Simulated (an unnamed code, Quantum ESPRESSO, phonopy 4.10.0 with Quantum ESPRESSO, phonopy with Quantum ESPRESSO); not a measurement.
# NaSrBr3 (Pm-3m): zone-centre modes from displaced atoms

Is this structure of NaSrBr3 (Pm-3m) stable at the zone centre?

Calculated with Quantum ESPRESSO 7.5; DFT LDA, scalar-relativistic, plane waves, JTH PAW pseudopotentials (first level).

The structure was built from a prototype and need not be the compound's stable phase.

## (1) The structure

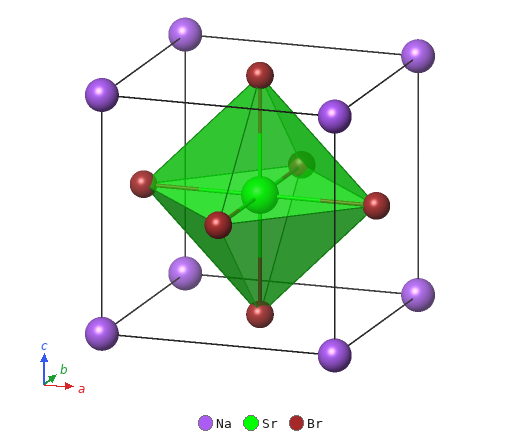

The cell as given, slightly off an axis (sodium purple, strontium green, bromine red). Some periodic images of atoms are drawn too.

## (2) A probe with smearing

A cheap run with smearing and empty bands tells whether the crystal has a gap, which sets the smearing width and the k meshes later on.

This step: DFT LDA, scalar-relativistic, plane waves, PAW (unnamed code).

Input file input.yaml:

```yaml
crystal:
  lattice:
    - [6.1544, 0.0, 0.0]
    - [0.0, 6.1544, 0.0]
    - [0.0, 0.0, 6.1544]
  atoms:
    - { symbol: Na, position: [0.0, 0.0, 0.0] }
    - { symbol: Sr, position: [0.5, 0.5, 0.5] }
    - { symbol: Br, position: [0.5, 0.5, 0.0] }
    - { symbol: Br, position: [0.5, 0.0, 0.5] }
    - { symbol: Br, position: [0.0, 0.5, 0.5] }
kpoints:
  mp_grid: { grid: [4, 4, 4] }
hamiltonian:
  xc: lda
scf:
  occupations: { method: gaussian, width: 0.1 }
output:
  forces: true
  stress: true
  eigenvalues: true
```

Launch:

```sh
> dft run input.yaml --threads 2 --pin off --max-ram 5120MiB --backend cpu --events-out ev --progress --plain --runs-dir out
```

Numbers of over 12 decimals in the logs are rounded to 6 here.

Log:

```text
Engine: dft, aarch64-unknown-linux-gnu
Pseudopotentials: kind: paw
Pseudopotential: Na, paw, valence charge 9, recommended cutoff 420 eV (normal), Na.paw
Pseudopotential: Sr, paw, valence charge 10, recommended cutoff 420 eV (normal), Sr.paw
Pseudopotential: Br, paw, valence charge 7, recommended cutoff 420 eV (normal), Br.paw
Functional definition: SPW92
  exchange = slater_x
  correlation = pw_c
Crystal: 5 atoms, lattice volume = 233.108 Å³
Basis set: ecut = 420 eV, 4553 PW (Γ)
Bands: 25, of which v1, the nominal top of the filled ones, is band 20 counted from 1 (19 counted from 0)
Symmetry: 48 space group operations
Space group: Pm-3m (ITA 221), of the structure as read, at distance tolerance 6.2e-5 Å
k-points: 10 of 64
Non-local potential: Na, projectors of the file, l = 0: 3, l = 1: 2, l = 2: 1
Non-local potential: Sr, projectors of the file, l = 0: 3, l = 1: 2, l = 2: 2
[...]
Σ components = -13000.262052   (vs F -13000.262052, Δ=0.00e0)
--- Forces (eV/Å), atoms counted from 1 ---
  atom   1  Na     0.00000000     0.00000000     0.00000000
  atom   2  Sr     0.00000000    -0.00000000     0.00000000
  atom   3  Br     0.00000000     0.00000000     0.00000000
  atom   4  Br     0.00000000    -0.00000000    -0.00000000
  atom   5  Br     0.00000000     0.00000000     0.00000000
  max |Σ_I F_I| component: 9.12e-30 eV/Å
--- Stress (GPa, compression-positive) ---
       -2.708312       0.000000       0.000000
        0.000000      -2.708312       0.000000
        0.000000       0.000000      -2.708312
  P = ⅓ Tr σ = -2.7083 GPa (-27.083 kbar)
--- Band table (eV; the first three rows and the last of 10) ---
  k-point 0: bands = [... 16 lower, -0.7664, -0.6507, -0.6507, -0.6507, 2.3614, 4.7055, 4.7055, 4.7055]
  k-point 1: bands = [... 16 lower, -0.8677, -0.8059, -0.6818, -0.6818, 2.8193, 4.7521, 5.0686, 5.0872]
  k-point 2: bands = [... 16 lower, -1.0217, -0.8443, -0.6871, -0.6871, 3.5557, 4.2497, 4.8018, 5.5188]
  k-point 9: bands = [... 16 lower, -1.6069, -0.3824, -0.3824, -0.3824, 3.2815, 6.0818, 6.0818, 6.0818]
[key lines of the parts left out:]
SCF converged after 7 iterations
Free energy (F): -13000.262052 eV
Fermi energy:    0.993111 eV
```

It took 1.8 s on 2 threads of Arm Neoverse V1, shared host; peak memory 0.41 GiB.

Numbers from this step:

- pressure: -2.708 GPa
- gap on the k-mesh: 2.744 eV
- volume per atom: 46.62 Å³

A gap of 2.7 eV opens on this mesh, so the crystal is taken as an insulator; the start stands at -2.7 GPa.

## (3) The level's own cell, Quantum ESPRESSO LDA

A level has its own equilibrium cell, which is sought here. Plane waves with JTH PAW potentials: the basis doesn't move with the atoms and converges with the cutoff.

This step: DFT LDA, scalar-relativistic, plane waves, JTH PAW pseudopotentials (Quantum ESPRESSO 7.5).

Input file relax.py:

```python
import os
import numpy as np
from ase.io import read, write
from ase.calculators.espresso import Espresso, EspressoProfile
from ase.constraints import FixSymmetry
from ase.optimize import BFGS
from ase.filters import FrechetCellFilter

def calculator(label):
    return Espresso(profile=EspressoProfile(command='mpirun -n 2 pw.x -nk 2', pseudo_dir=os.path.abspath('pseudo')), directory=label,
                    pseudopotentials={'Na': 'Na.upf', 'Sr': 'Sr.upf', 'Br': 'Br.upf'}, kpts=(4, 4, 4),
                    input_data=dict(ecutwfc=50.0, ecutrho=250.0, occupations='smearing', smearing='gaussian', degauss=0.002, conv_thr=1e-10,
                                    mixing_beta=0.7, electron_maxstep=200, tprnfor=True, tstress=True))

atoms = read('POSCAR')
atoms.set_constraint(FixSymmetry(atoms, symprec=1e-3))
atoms.calc = calculator('relax')
opt = BFGS(FrechetCellFilter(atoms), trajectory='relax.traj')
if not opt.run(fmax=0.002, steps=80):
    raise RuntimeError('relaxation not converged')
print('cell', atoms.cell.cellpar().round(4), 'volume per atom', round(atoms.get_volume() / len(atoms), 4))
```

Input file POSCAR:

```
Na Sr Br
 1.0000000000000000
     6.1543999999999999    0.0000000000000000    0.0000000000000000
     0.0000000000000000    6.1543999999999999    0.0000000000000000
     0.0000000000000000    0.0000000000000000    6.1543999999999999
 Na  Sr  Br 
   1   1   3
Direct
  0.0000000000000000  0.0000000000000000  0.0000000000000000
  0.5000000000000000  0.5000000000000000  0.5000000000000000
  0.5000000000000000  0.5000000000000000  0.0000000000000000
  0.5000000000000000  0.0000000000000000  0.5000000000000000
  0.0000000000000000  0.5000000000000000  0.5000000000000000
```

Launch:

```sh
> python relax.py
```

Log:

```text
[clock times left out]
Step          Energy          fmax
BFGS:    0   -12982.233455        0.831249
BFGS:    1   -12982.261370        0.809792
BFGS:    2   -12982.599364        0.372021
BFGS:    3   -12982.645150        0.134429
BFGS:    4   -12982.658850        0.013640
BFGS:    5   -12982.658225        0.000454
cell [ 5.7488  5.7488  5.7488 90.     90.     90.    ] volume per atom 37.9981
```

Step by step:

```
step  energy less that of the first step (eV)  volume (Å³)
   1                                   0.0000       233.11
   2                                  -0.0279       231.45
   3                                  -0.3659       205.28
   4                                  -0.4117       185.38
   5                                  -0.4254       190.46
   6                                  -0.4248       189.99
```

```
conventional cell, symmetrised  before  after   change
                         a (Å)   6.154  5.749   -6.6 %
                         b (Å)   6.154  5.749   -6.6 %
                         c (Å)   6.154  5.749   -6.6 %
              volume (Å³/atom)   46.62  38.00  -18.5 %
```

The relaxed structure:

```cif
data_structure
_symmetry_space_group_name_H-M 'P 1'
_symmetry_Int_Tables_number 1
_cell_length_a 5.7488
_cell_length_b 5.7488
_cell_length_c 5.7488
_cell_angle_alpha 90.000
_cell_angle_beta 90.000
_cell_angle_gamma 90.000
_cell_volume 189.99
loop_
_atom_site_label
_atom_site_type_symbol
_atom_site_fract_x
_atom_site_fract_y
_atom_site_fract_z
_atom_site_occupancy
Na1 Na 0.00000 0.00000 0.00000 1
Sr2 Sr 0.50000 0.50000 0.50000 1
Br3 Br 0.50000 0.50000 0.00000 1
Br4 Br 0.50000 0.00000 0.50000 1
Br5 Br 0.00000 0.50000 0.50000 1
```

Worked out from the results:

* volume per atom: 38.00 Å³

The free energy falls by 85.0 meV an atom, and the optimiser's largest gradient, the cell's included, ends at 4.5e-4 eV/Å.

## (4) Displaced cells, Quantum ESPRESSO LDA (own cell)

At the zone centre all cells move alike, so single atoms of the unit cell are moved, by 0.01 Å along the few directions that symmetry leaves unlike.

Input file forces.py:

```python
import os
import numpy as np
from ase.io import read, write
from ase.calculators.espresso import Espresso, EspressoProfile
from glob import glob

def calculator(label):
    return Espresso(profile=EspressoProfile(command='mpirun -n 2 pw.x -nk 2', pseudo_dir=os.path.abspath('pseudo')), directory=label,
                    pseudopotentials={'Na': 'Na.upf', 'Sr': 'Sr.upf', 'Br': 'Br.upf'}, kpts=(4, 4, 4),
                    input_data=dict(ecutwfc=50.0, ecutrho=250.0, occupations='smearing', smearing='gaussian', degauss=0.002, conv_thr=1e-10,
                                    mixing_beta=0.7, electron_maxstep=200, tprnfor=True, tstress=False))

forces = []
for name in sorted(glob('POSCAR-*')):
    atoms = read(name, format='vasp')
    atoms.calc = calculator(name.replace('POSCAR', 'disp'))
    forces.append(atoms.get_forces())
    print(name, 'energy', round(atoms.get_potential_energy(), 6), 'eV  largest force', round(float(abs(forces[-1]).max()), 5), 'eV/A', flush=True)
np.save('forces.npy', np.array(forces))
```

Input file POSCAR:

```
Na Sr Br
 1.0000000000000000
     5.7488017999999972    0.0000000000000000    0.0000000000000000
     0.0000000000000000    5.7488017999999972    0.0000000000000000
     0.0000000000000000    0.0000000000000000    5.7488017999999972
 Na  Sr  Br 
   1   1   3
Direct
  0.0000000000000000  0.0000000000000000  0.0000000000000000
  0.5000000000000000  0.5000000000000000  0.5000000000000000
  0.5000000000000000  0.5000000000000000  0.0000000000000000
  0.5000000000000000  0.0000000000000000  0.5000000000000000
  0.0000000000000000  0.5000000000000000  0.5000000000000000
```

Input file displace.py:

```python
import phonopy
from phonopy.interface.calculator import read_crystal_structure, write_supercells_with_displacements

cell, info = read_crystal_structure('POSCAR', interface_mode='vasp')
ph = phonopy.Phonopy(cell, supercell_matrix=[1, 1, 1], primitive_matrix='P')
ph.generate_displacements(distance=0.01)
write_supercells_with_displacements('vasp', ph.supercell, ph.supercells_with_displacements)
ph.save('phonopy_disp.yaml')
print(len(ph.supercells_with_displacements), 'displaced supercells of', len(ph.supercell), 'atoms')
```

Launch:

```sh
> python displace.py
> python forces.py
```

Log:

```text
POSCAR-001 energy -12982.658252 eV  largest force 0.00539 eV/A
POSCAR-002 energy -12982.657935 eV  largest force 0.06092 eV/A
POSCAR-003 energy -12982.658051 eV  largest force 0.05068 eV/A
```

The largest force components lie between 0.0054 and 0.061 eV/Å.

## (5) From forces to phonons, Quantum ESPRESSO LDA (own cell)

Forces over shifts give the constants, symmetry fills in the rest, and the drift of the forces is removed so that the acoustic modes vanish at Γ.

Input file phonons.py:

```python
import numpy as np
import phonopy

ph = phonopy.load('phonopy_disp.yaml', produce_fc=False, is_nac=False)
f = np.load('forces.npy')
ph.forces = f - f.mean(axis=1, keepdims=True)
ph.produce_force_constants()
ph.symmetrize_force_constants()
ph.run_qpoints([[0, 0, 0]])
print('THz', np.round(ph.qpoints.frequencies[0], 3))
ph.set_irreps([0, 0, 0], degeneracy_tolerance=0.05)
ph.show_irreps()
```

Launch:

```sh
> python phonons.py
```

Log:

```text
THz [-2.66  -2.66  -2.66  -1.055 -1.055 -1.055 -0.     0.     0.     1.42
  1.42   1.42   6.097  6.097  6.097]

-------------------------------
  Irreducible representations
-------------------------------
q-point: [0. 0. 0.]
Point group: m-3m
Point group at q-point: m-3m

Original rotation matrices:

     1         2         3         4         5         6
 --------  --------  --------  --------  --------  --------
  1  0  0  -1  0  0   0 -1  0   0  1  0  -1  0  0   1  0  0
  0  1  0   0 -1  0   1  0  0  -1  0  0   0 -1  0   0  1  0
  0  0  1   0  0 -1   0  0  1   0  0 -1   0  0  1   0  0 -1

     7         8         9        10        11        12
 --------  --------  --------  --------  --------  --------
  0  1  0   0 -1  0   1  0  0  -1  0  0   0 -1  0   0  1  0
 -1  0  0   1  0  0   0 -1  0   0  1  0  -1  0  0   1  0  0
  0  0  1   0  0 -1   0  0 -1   0  0  1   0  0 -1   0  0  1

    13        14        15        16        17        18
 --------  --------  --------  --------  --------  --------
 -1  0  0   1  0  0   0  1  0   0 -1  0   0  0  1   0  0 -1
  0  1  0   0 -1  0   1  0  0  -1  0  0   1  0  0  -1  0  0
  0  0 -1   0  0  1   0  0 -1   0  0  1   0  1  0   0 -1  0

    19        20        21        22        23        24
 --------  --------  --------  --------  --------  --------
  0  0  1   0  0 -1   0  0  1   0  0 -1   0  0  1   0  0 -1
  0 -1  0   0  1  0  -1  0  0   1  0  0   0  1  0   0 -1  0
  1  0  0  -1  0  0   0 -1  0   0  1  0  -1  0  0   1  0  0

    25        26        27        28        29        30
 --------  --------  --------  --------  --------  --------
  0  0 -1   0  0  1   0  0 -1   0  0  1   0  0 -1   0  0  1
  1  0  0  -1  0  0   0 -1  0   0  1  0  -1  0  0   1  0  0
  0 -1  0   0  1  0  -1  0  0   1  0  0   0  1  0   0 -1  0

    31        32        33        34        35        36
 --------  --------  --------  --------  --------  --------
  0  0 -1   0  0  1   0  1  0   0 -1  0   1  0  0  -1  0  0
[...]
37        38        39        40        41        42
 --------  --------  --------  --------  --------  --------
[...]
43        44        45        46        47        48
 --------  --------  --------  --------  --------  --------
[...]
Transformation matrix:

 1.000  0.000  0.000
 0.000  1.000  0.000
 0.000  0.000  1.000

Rotation matrices after transformation matrix:

     E         i        C4        S4       C4^2       sgh
 --------  --------  --------  --------  --------  --------
[...]
C4        S4       C4^2       sgh       C2        sgd
 --------  --------  --------  --------  --------  --------
[...]
C4^2       sgh       C2        sgd       C3        S6
 --------  --------  --------  --------  --------  --------
[...]
C2        sgd       C3        S6        C4        S4
 --------  --------  --------  --------  --------  --------
[...]
C3        S6        C2        sgd       C3        S6
 --------  --------  --------  --------  --------  --------
[...]
C4        S4        C3        S6        C4        S4
 --------  --------  --------  --------  --------  --------
[...]
0  1  0   0 -1  0   0  0  1   0  0 -1   0  0  1   0  0 -1
  1  0  0  -1  0  0   1  0  0  -1  0  0   0 -1  0   0  1  0

    C3        S6        C2        sgd       C3        S6
 --------  --------  --------  --------  --------  --------
  0 -1  0   0  1  0  -1  0  0   1  0  0   0 -1  0   0  1  0
  0  0  1   0  0 -1   0  0  1   0  0 -1   0  0 -1   0  0  1
 -1  0  0   1  0  0   0  1  0   0 -1  0   1  0  0  -1  0  0

    C2        sgd       C3        S6        C4        S4
 --------  --------  --------  --------  --------  --------
 -1  0  0   1  0  0   0  1  0   0 -1  0   1  0  0  -1  0  0
  0  0 -1   0  0  1   0  0 -1   0  0  1   0  0 -1   0  0  1
  0 -1  0   0  1  0  -1  0  0   1  0  0   0  1  0   0 -1  0

Character table:

  1 (  -2.660): T1u
    ( 3,   0.0) ( 3, 180.0) ( 1,   0.0) ( 1, 180.0) ( 1, 180.0) ( 1,   0.0)
    ( 1,   0.0) ( 1, 180.0) ( 1, 180.0) ( 1,   0.0) ( 1, 180.0) ( 1,   0.0)
    ( 1, 180.0) ( 1,   0.0) ( 1, 180.0) ( 1,   0.0) ( 0,   0.0) ( 0,   0.0)
    ( 1, 180.0) ( 1,   0.0) ( 0,   0.0) ( 0,   0.0) ( 1,   0.0) ( 1, 180.0)
    ( 0,   0.0) ( 0,   0.0) ( 1, 180.0) ( 1,   0.0) ( 0,   0.0) ( 0,   0.0)
    ( 1,   0.0) ( 1, 180.0) ( 0,   0.0) ( 0,   0.0) ( 1,   0.0) ( 1, 180.0)
    ( 0,   0.0) ( 0,   0.0) ( 1, 180.0) ( 1,   0.0) ( 0,   0.0) ( 0,   0.0)
    ( 1, 180.0) ( 1,   0.0) ( 0,   0.0) ( 0,   0.0) ( 1,   0.0) ( 1, 180.0)

  4 (  -1.055): T2u
    ( 3,   0.0) ( 3, 180.0) ( 1, 180.0) ( 1,   0.0) ( 1, 180.0) ( 1,   0.0)
    ( 1, 180.0) ( 1,   0.0) ( 1, 180.0) ( 1,   0.0) ( 1,   0.0) ( 1, 180.0)
    ( 1, 180.0) ( 1,   0.0) ( 1,   0.0) ( 1, 180.0) ( 0,   0.0) ( 0,   0.0)
    ( 1,   0.0) ( 1, 180.0) ( 0,   0.0) ( 0,   0.0) ( 1, 180.0) ( 1,   0.0)
    ( 0,   0.0) ( 0,   0.0) ( 1,   0.0) ( 1, 180.0) ( 0,   0.0) ( 0,   0.0)
    ( 1, 180.0) ( 1,   0.0) ( 0,   0.0) ( 0,   0.0) ( 1, 180.0) ( 1,   0.0)
    ( 0,   0.0) ( 0,   0.0) ( 1,   0.0) ( 1, 180.0) ( 0,   0.0) ( 0,   0.0)
    ( 1,   0.0) ( 1, 180.0) ( 0,   0.0) ( 0,   0.0) ( 1, 180.0) ( 1,   0.0)

  7 (  -0.000): T1u
[...]
10 (   1.420): T1u
[...]
13 (   6.097): T1u
    ( 3,   0.0) ( 3, 180.0) ( 1,   0.0) ( 1, 180.0) ( 1, 180.0) ( 1,   0.0)
    ( 1,   0.0) ( 1, 180.0) ( 1, 180.0) ( 1,   0.0) ( 1, 180.0) ( 1,   0.0)
    ( 1, 180.0) ( 1,   0.0) ( 1, 180.0) ( 1,   0.0) ( 0,   0.0) ( 0,   0.0)
    ( 1, 180.0) ( 1,   0.0) ( 0,   0.0) ( 0,   0.0) ( 1,   0.0) ( 1, 180.0)
    ( 0,   0.0) ( 0,   0.0) ( 1, 180.0) ( 1,   0.0) ( 0,   0.0) ( 0,   0.0)
    ( 1,   0.0) ( 1, 180.0) ( 0,   0.0) ( 0,   0.0) ( 1,   0.0) ( 1, 180.0)
    ( 0,   0.0) ( 0,   0.0) ( 1, 180.0) ( 1,   0.0) ( 0,   0.0) ( 0,   0.0)
    ( 1, 180.0) ( 1,   0.0) ( 0,   0.0) ( 0,   0.0) ( 1,   0.0) ( 1, 180.0)
```

Worked out from the results:

- highest optical zone-centre mode (no LO-TO term): 203.4 cm⁻¹
- lowest optical zone-centre mode: -88.72 cm⁻¹

No LO-TO term; unit eigenvectors of the mass-weighted matrix. The modes at Γ (shares of kinetic energy by element, %) (negative means imaginary):

```
mode  frequency (cm⁻¹)  symmetry  Na %  Sr %  Br %
   1             -88.7       T1u    84     0    16
   2             -88.7       T1u    84     0    16
   3             -88.7       T1u    84     0    16
   4             -35.2       T2u     0     0   100
   5             -35.2       T2u     0     0   100
   6             -35.2       T2u     0     0   100
   7               0.0       T1u     7    25    68
   8               0.0       T1u     7    25    68
   9               0.0       T1u     7    25    68
  10              47.4       T1u    10    33    57
  11              47.4       T1u    10    33    57
  12              47.4       T1u    10    33    57
  13             203.4       T1u     0    42    58
  14             203.4       T1u     0    42    58
  15             203.4       T1u     0    42    58
```

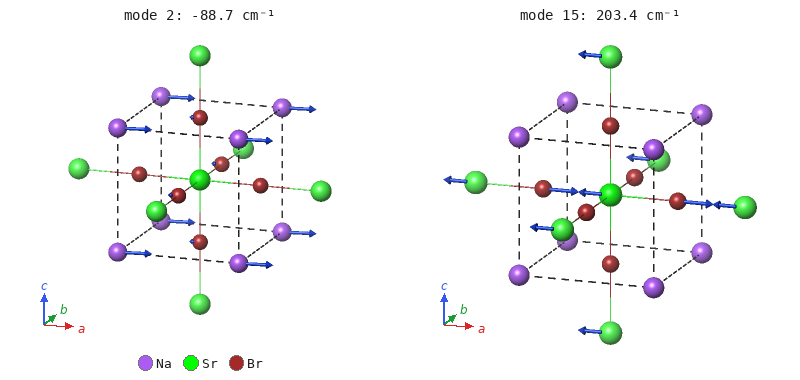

Displacement patterns of modes 2 and 15 at Γ; arrows are exaggerated. Some periodic images of atoms are drawn too.

The lowest optical mode at Γ is imaginary, 89i cm⁻¹.

## (6) Summary of results

```yaml
space_group_after_relaxation: Pm-3m
highest_optical_zone_centre_mode_no_lo_to_term_first_level: 203.4 cm⁻¹
```

**Reading.** With Quantum ESPRESSO LDA the optical modes of NaSrBr3 at the zone centre run from 89i to 203 cm⁻¹, so the structure is a saddle point at this level. Without the LO-TO term the highest polar mode is the transverse one. Run on this crystal but set aside and not shown: CP2K LDA DZVP-MOLOPT-SR-GTH (Gaussian sets with semicore s-block shells gave wrong forces in tests; it missed the first level by 70 % in the root mean square); GPAW LDA dzp (a grid too coarse for forces; it missed the first level by 21 % in the root mean square). No LO-TO term was added to the displaced-cell results, so polar modes near Γ lack their splitting. These are harmonic frequencies at zero temperature: anharmonic shifts and linewidths and thermal expansion are left out. The structure is a hypothetical one, built on a prototype.

[Host names and launcher messages were left out of these logs when they were recorded.]

[Logs are printed without paths, hosts, clocks, repeated set-up lines and the standing remarks that a program may print on its own settings, such as how far it seeks lower states.]

[Hosts, paths, dates, database ids (printed as entryN), source tags and the programs' standing remarks are cut or masked in the printed files.]
